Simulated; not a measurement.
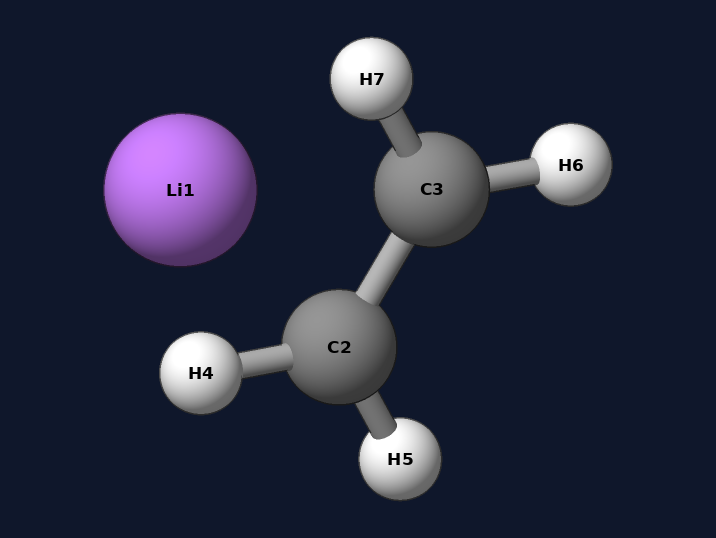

The questions are on Mulliken charges. State: neutral, doublet. The computed structure is the end point of a PBE0-D4/def2-TZVP optimisation. No frequency run is at hand to confirm it as a minimum. Level of theory: UKS PBE0-D4/def2-TZVP.

List the Mulliken charges.

```json
{"atom": "Li1", "value (e)": "−0.04"}
{"atom": "C2", "value (e)": "−0.40"}
{"atom": "C3", "value (e)": "−0.22"}
{"atom": "H4", "value (e)": "0.18"}
{"atom": "H5", "value (e)": "0.18"}
{"atom": "H6", "value (e)": "0.15"}
{"atom": "H7", "value (e)": "0.15"}
```

Mulliken values depend strongly on the basis set and can even reverse the polarity of a bond.

The PBE0-D4/def2-TZVP relaxation behind this (7 atoms in its input) took 28 s (wall time) on 2 threads of Arm Neoverse V2. The host was shared, so the time is rough. The program was a development build.
